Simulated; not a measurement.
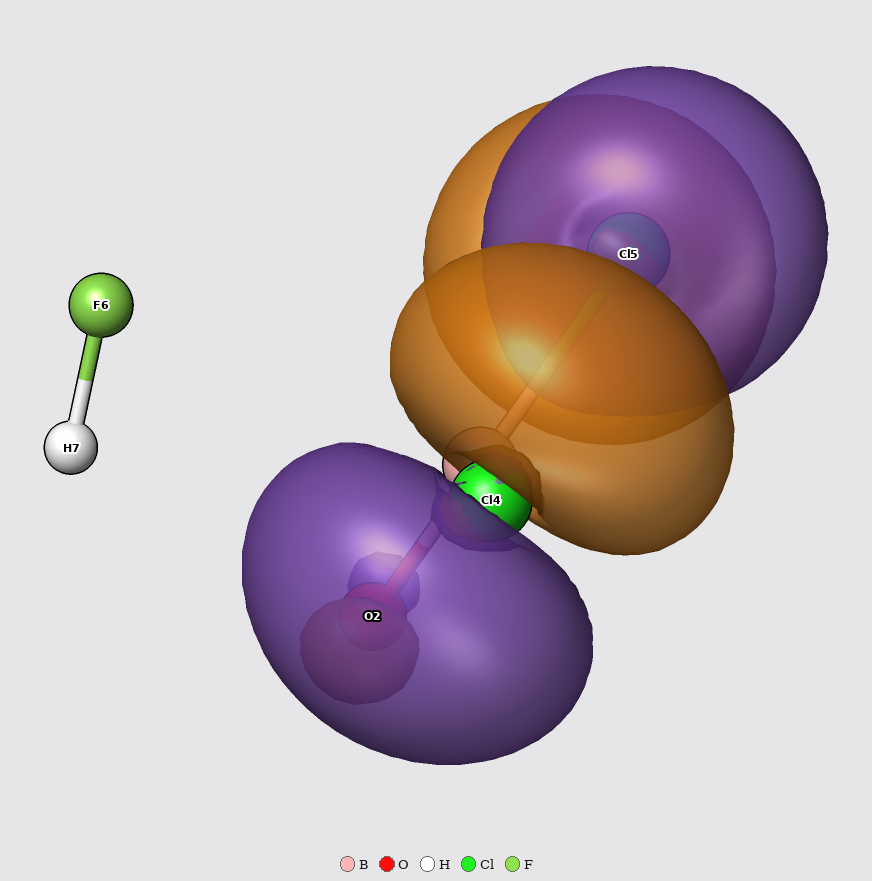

Figure 1: BCl2HO···HF. The HOMO at ±0.1 Å⁻³ᐟ² (orange and purple are the two phases), seen from one side.

Not at a stationary point (largest force 1.2 eV/Å).

The calculation used an electronic-structure code, RHF/def2-SVP.

```xyz
7

B    -0.0610   -0.2572    0.0672
O    -0.0524   -0.4040    1.4276
H    -0.9194   -0.4469    1.8042
Cl    1.4666   -0.3417   -0.7946
Cl   -1.5903   -0.1572   -0.8131
F     0.2560    2.1506    0.7778
H     0.5767    1.7148    1.5090
```

Question: Where does this orbital lie, and at what energy?

Answer: Its weight (Hirshfeld) is mainly on Cl4 (about 55 %) and Cl5 (about 40 %); largely a combination of lone pairs on Cl4 and Cl5. Its energy is −12.30 eV.

The run behind this (7 atoms in its input) took 19 s of wall time on one thread of Arm Neoverse V2, with a peak memory of 0.17 GiB. The host was shared with other jobs. The program was a development build.
